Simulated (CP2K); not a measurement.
# One shape, several levels: singlet C2H3O+

We compute a comparison of 5 runs (HF/STO-3G, HF/3-21G, DFTB2-UFF, PM6, GFN1-xTB) of singlet C2H3O+. 

The results are computed with CP2K 2026.2.

5 further runs of the same task are left out: 3 that didn't finish, 2 set aside as unsound or not needed.

### Step 1. The molecule

C2H3O+: 6 atoms, total charge +1, spin state singlet. SMILES of the parent species: `C[C]=O`. The coordinates come from a PBE0-D4/def2-TZVP relaxation. That shape belongs to the parent species and isn't relaxed for this state.

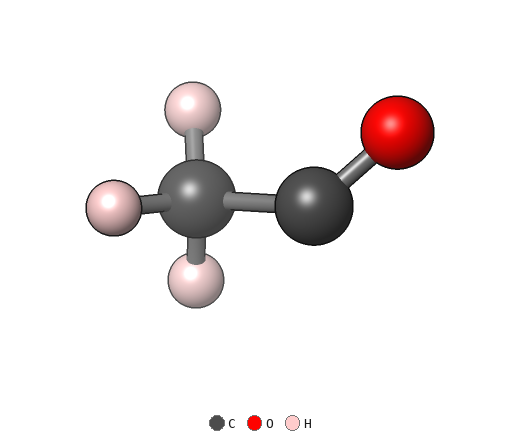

Viewed from a chosen angle; carbon dark grey, oxygen red, hydrogen pink.

### Step 2. A single-point energy at HF/STO-3G (run 1)

molecule.xyz

```xyz
6

C     -0.150600     0.360900    -0.246200
C     -0.095300    -0.937800     0.496900
O      0.811800    -1.439800     1.050900
H     -0.929700     0.983800     0.196900
H      0.814100     0.875700    -0.222400
H     -0.450200     0.157100    -1.276100
```

gas.inp

```
&GLOBAL
    PROJECT_NAME gas
    RUN_TYPE ENERGY
    PRINT_LEVEL MEDIUM
&END GLOBAL
&FORCE_EVAL
    METHOD QS
    &DFT
        BASIS_SET_FILE_NAME ./sto_3g.basis
        POTENTIAL_FILE_NAME POTENTIAL
        CHARGE 1
        &QS
            METHOD GAPW
            EPS_DEFAULT 1.0E-10
        &END QS
        &MGRID
            CUTOFF 280
            REL_CUTOFF 50
            NGRIDS 4
        &END MGRID
        &POISSON
            PERIODIC NONE
            POISSON_SOLVER MULTIPOLE
        &END POISSON
        &SCF
            SCF_GUESS ATOMIC
            EPS_SCF 1.0E-07
            MAX_SCF 150
            ADDED_MOS 3
            &DIAGONALIZATION
                ALGORITHM STANDARD
            &END DIAGONALIZATION
            &MIXING
                METHOD DIRECT_P_MIXING
                ALPHA 0.4
            &END MIXING
        &END SCF
        &XC
            &XC_FUNCTIONAL NONE
            &END XC_FUNCTIONAL
            &HF
                FRACTION 1
                &SCREENING
                    EPS_SCHWARZ 1.0E-10
                &END SCREENING
                &MEMORY
                    MAX_MEMORY 1050
                &END MEMORY
            &END HF
        &END XC
        &PRINT
            &MOMENTS
                PERIODIC F
                REFERENCE COM
                MAX_MOMENT 1
            &END MOMENTS
            &MO ON
                ENERGIES T
                OCCUPATION_NUMBERS T
                NDIGITS 6
                &EACH
                    QS_SCF 0
                &END EACH
                ADD_LAST NUMERIC
            &END MO
            &LOWDIN ON
            &END LOWDIN
            &HIRSHFELD OFF
            &END HIRSHFELD
        &END PRINT
    &END DFT
    &SUBSYS
        &CELL
            ABC 8.7 9.4 9.3
            PERIODIC NONE
        &END CELL
        &TOPOLOGY
            COORD_FILE_NAME molecule.xyz
            COORD_FILE_FORMAT XYZ
            &CENTER_COORDINATES
            &END CENTER_COORDINATES
        &END TOPOLOGY
        &KIND C
            BASIS_SET STO-3G
            POTENTIAL ALL
            LEBEDEV_GRID 194
            RADIAL_GRID 100
        &END KIND
        &KIND O
            BASIS_SET STO-3G
            POTENTIAL ALL
            LEBEDEV_GRID 194
            RADIAL_GRID 100
        &END KIND
        &KIND H
            BASIS_SET STO-3G
            POTENTIAL ALL
            LEBEDEV_GRID 194
            RADIAL_GRID 100
        &END KIND
    &END SUBSYS
&END FORCE_EVAL
```

Started as:

```sh
$ OMP_NUM_THREADS=1 cp2k.psmp -i gas.inp -o gas.out
```

What it wrote:

```text
CP2K| version string:                                       CP2K version 2026.2
[...]
 GLOBAL| Method name                                                        CP2K
[...]
 GLOBAL| Run type                                                         ENERGY
[...]
 DFT| Spin restricted Kohn-Sham (RKS) calculation                            RKS
 DFT| Multiplicity                                                             1
[...]
 DFT| Charge                                                                   1
[...]
 QS| Method:                                                                GAPW
[...]
 QS| Density cutoff [a.u.]:                                                140.0
[...]
 QS| Relative density cutoff [a.u.]:                                        25.0
[...]
                             - Atoms:                                          6
[...]
                             - Spherical basis functions:                     18
[...]
 Number of electrons:                                                         22
[...]
     1 P_Mix/Diag. 0.40E+00    0.6     0.99252875      -145.7055700736 -1.46E+02
[...]
    24 DIIS/Diag.  0.16E-06    0.3     0.00000004      -150.0903867941 -1.08E-12
  *** SCF run converged in    24 steps ***
[...]
  Overlap energy of the core charge distribution:               0.00000708308457
  Self energy of the core charge distribution:               -135.36703534257913
  Core Hamiltonian energy:                                    -19.58416133396537
  Hartree energy:                                              47.33976659183219
  Exchange-correlation energy:                                  0.00000000000000
  Hartree-Fock Exchange energy:                               -19.13107676399299
[...]
 ENERGY| Total FORCE_EVAL ( QS ) energy [hartree]           -150.090386794050232
[...]
```

Wall time 8.4 s (1 thread of Arm Neoverse N1, shared host); peak memory 0.42 GiB.

### Step 3. A single-point energy at HF/3-21G (run 2)

qs.inp

```
&GLOBAL
 PROJECT qs
 RUN_TYPE ENERGY
 PRINT_LEVEL MEDIUM
&END

&FORCE_EVAL
 METHOD QUICKSTEP
 &DFT
  BASIS_SET_FILE_NAME ./3_21g.basis
  POTENTIAL_FILE_NAME POTENTIAL
  CHARGE 1
  MULTIPLICITY 1
  &QS
   METHOD GAPW
   EPS_DEFAULT 1.0E-10
  &END
  &MGRID
   CUTOFF 280
   REL_CUTOFF 50
   NGRIDS 4
  &END
  &POISSON
   PERIODIC NONE
   POISSON_SOLVER MULTIPOLE
  &END
  &SCF
   SCF_GUESS ATOMIC
   EPS_SCF 1.0E-07
   MAX_SCF 150
   ADDED_MOS 5
   &DIAGONALIZATION
    ALGORITHM STANDARD
   &END
   &MIXING
    METHOD DIRECT_P_MIXING
    ALPHA 0.4
   &END
  &END
  &XC
   &XC_FUNCTIONAL NONE
   &END
   &HF
    FRACTION 1
    &SCREENING
     EPS_SCHWARZ 1.0E-10
     SCREEN_ON_INITIAL_P F
    &END
    &INTERACTION_POTENTIAL
     POTENTIAL_TYPE COULOMB
    &END
    &MEMORY
     MAX_MEMORY 1050
    &END
   &END
  &END
  &PRINT
   &MOMENTS
    PERIODIC F
    REFERENCE COM
    MAX_MOMENT 1
   &END
   &MO ON
    ENERGIES T
    OCCUPATION_NUMBERS T
    NDIGITS 6
    &EACH
     QS_SCF 0
    &END
    ADD_LAST NUMERIC
   &END
   &LOWDIN ON
   &END
   &HIRSHFELD OFF
   &END
   &MO_MOLDEN ON
    NDIGITS 8
   &END
  &END
 &END
 &SUBSYS
  &CELL
   ABC [angstrom] 8.7 9.4 9.3
   PERIODIC NONE
  &END
  &COORD
   C      4.257200     5.288900     4.516400
   C      4.312500     3.990200     5.259500
   O      5.219600     3.488200     5.813500
   H      3.478100     5.911800     4.959500
   H      5.221900     5.803700     4.540200
   H      3.957600     5.085100     3.486500
  &END
  &KIND C
   BASIS_SET 3-21G
   POTENTIAL ALL
   LEBEDEV_GRID 194
   RADIAL_GRID 100
  &END
  &KIND O
   BASIS_SET 3-21G
   POTENTIAL ALL
   LEBEDEV_GRID 194
   RADIAL_GRID 100
  &END
  &KIND H
   BASIS_SET 3-21G
   POTENTIAL ALL
   LEBEDEV_GRID 194
   RADIAL_GRID 100
  &END
 &END
&END
```

Started as:

```sh
$ OMP_NUM_THREADS=1 cp2k.psmp -i qs.inp -o qs.out
```

What it wrote:

```text
CP2K| version string:                                       CP2K version 2026.2
[...]
 GLOBAL| Method name                                                        CP2K
[...]
 GLOBAL| Run type                                                         ENERGY
[...]
 DFT| Spin restricted Kohn-Sham (RKS) calculation                            RKS
 DFT| Multiplicity                                                             1
[...]
 DFT| Charge                                                                   1
[...]
 QS| Method:                                                                GAPW
[...]
 QS| Density cutoff [a.u.]:                                                140.0
[...]
 QS| Relative density cutoff [a.u.]:                                        25.0
[...]
                             - Atoms:                                          6
[...]
                             - Spherical basis functions:                     33
[...]
 Number of electrons:                                                         22
[...]
     1 P_Mix/Diag. 0.40E+00    0.6     0.64347048      -147.5535346396 -1.48E+02
[...]
    23 DIIS/Diag.  0.15E-06    0.3     0.00000004      -151.1328029843 -2.33E-12
  *** SCF run converged in    23 steps ***
[...]
  Overlap energy of the core charge distribution:               0.00000708308457
  Self energy of the core charge distribution:               -135.36703534257913
  Core Hamiltonian energy:                                    -19.95748220122874
  Hartree energy:                                              46.74905005682537
  Exchange-correlation energy:                                  0.00000000000000
  Hartree-Fock Exchange energy:                               -19.08459895541223
[...]
 ENERGY| Total FORCE_EVAL ( QS ) energy [hartree]           -151.132802984336621
[...]
```

Wall time 8.1 s (1 thread of Arm Neoverse N1, shared host); peak memory 0.42 GiB.

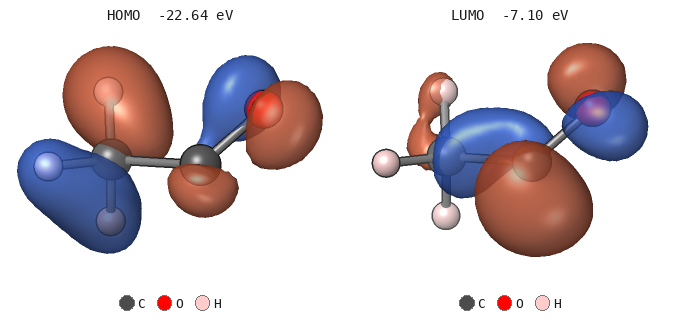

Frontier orbitals of this run, surfaces at ±0.2 Å^-3/2.

Runs 3 to 4 aren't shown in full; the table further down has their settings and results.

### Step 4. The energy at GFN1-xTB (run 5)

qs.inp

```
&FORCE_EVAL
  METHOD Quickstep
  &DFT
    CHARGE 1
    &QS
      METHOD XTB
      EPS_DEFAULT 1.0E-10
      &XTB
        GFN_TYPE 1
        CHECK_ATOMIC_CHARGES F
      &END
    &END
    # no periodic images
    &POISSON
      PERIODIC NONE
      POISSON_SOLVER ANALYTIC
    &END
    &SCF
      SCF_GUESS ATOMIC
      EPS_SCF 1.0E-06
      MAX_SCF 40
      &OT
        MINIMIZER CG
        PRECONDITIONER FULL_ALL
      &END
      &OUTER_SCF
        EPS_SCF 1.0E-06
        MAX_SCF 5
      &END
    &END
    # extra output
    &PRINT
      &MOMENTS
        PERIODIC F
        REFERENCE COM
        MAX_MOMENT 1
      &END
      &MO_CUBES
        NLUMO 5
        NHOMO -1
        WRITE_CUBE F
      &END
      &HIRSHFELD OFF
      &END
    &END
  &END
  # atoms, cell and kinds
  &SUBSYS
    &CELL
      ABC 13.7 14.4 14.3
      PERIODIC NONE
    &END
    &COORD
      C     -0.150600     0.360900    -0.246200
      C     -0.095300    -0.937800     0.496900
      O      0.811800    -1.439800     1.050900
      H     -0.929700     0.983800     0.196900
      H      0.814100     0.875700    -0.222400
      H     -0.450200     0.157100    -1.276100
    &END
    &TOPOLOGY
      &CENTER_COORDINATES
      &END
    &END
  &END
&END

&GLOBAL
  PROJECT_NAME qs
  RUN_TYPE ENERGY
  PRINT_LEVEL MEDIUM
&END
```

Started as:

```sh
$ OMP_NUM_THREADS=1 cp2k.psmp -i qs.inp -o qs.out
```

What it wrote:

```text
CP2K| version string:                                       CP2K version 2026.2
[...]
 GLOBAL| Method name                                                        CP2K
[...]
 GLOBAL| Run type                                                         ENERGY
[...]
                             - Atoms:                                          6
[...]
                             - Spherical basis functions:                     18
[...]
 Number of electrons:                                                         16
[...]
     1 OT CG       0.15E+00    0.0     0.42236663        -9.5472103493 -9.55E+00
[...]
    16 OT CG       0.12E+00    0.0     0.00000095        -9.9358538310 -8.44E-11
  *** SCF run converged in    16 steps ***
[...]
 TB_DIPOLE| Moment [Debye]         -2.10612501       2.86066101      -2.24048731
 TB_DIPOLE| Derivative [a.u.]       0.00000000       0.00000000       0.00000000
[...]
 ENERGY| Total FORCE_EVAL ( QS ) energy [hartree]             -9.935853830986492
[...]
```

Wall time 0.73 s (1 thread of Arm Neoverse N1, shared host); peak memory 0.19 GiB.

### Step 5. The series

| run | level | properties | added orbitals | energy (Eh) | HOMO energy (eV) | wall time |
| --- | --- | --- | --- | --- | --- | --- |
| 1 | HF/STO-3G | (lowdin) | 3 | -150.090387 | -21.95 | 8.4 s |
| 2 | HF/3-21G | (lowdin, molden) | 5 | -151.132803 | -22.64 | 8.1 s |
| 3 | DFTB2-UFF | – | – | -7.506872 | – | 0.88 s |
| 4 | PM6 | – | – | -20.851268 | – | 0.98 s |
| 5 | GFN1-xTB | – | – | -9.935854 | -22.15 | 0.73 s |

### Step 6. Outcome

| quantity | value |
| --- | --- |
| run 5: total energy | -9.93585 Eh |
| run 5: HOMO energy | -22.15 eV |
| run 5: dispersion energy | -2.71 kJ/mol |

What this shows: In run 1 the basis is minimal, so the values are rough. Force-field and semi-empirical energies have zeros of their own, so their totals don't compare. All runs together took 19 s, the longest 8.4 s.
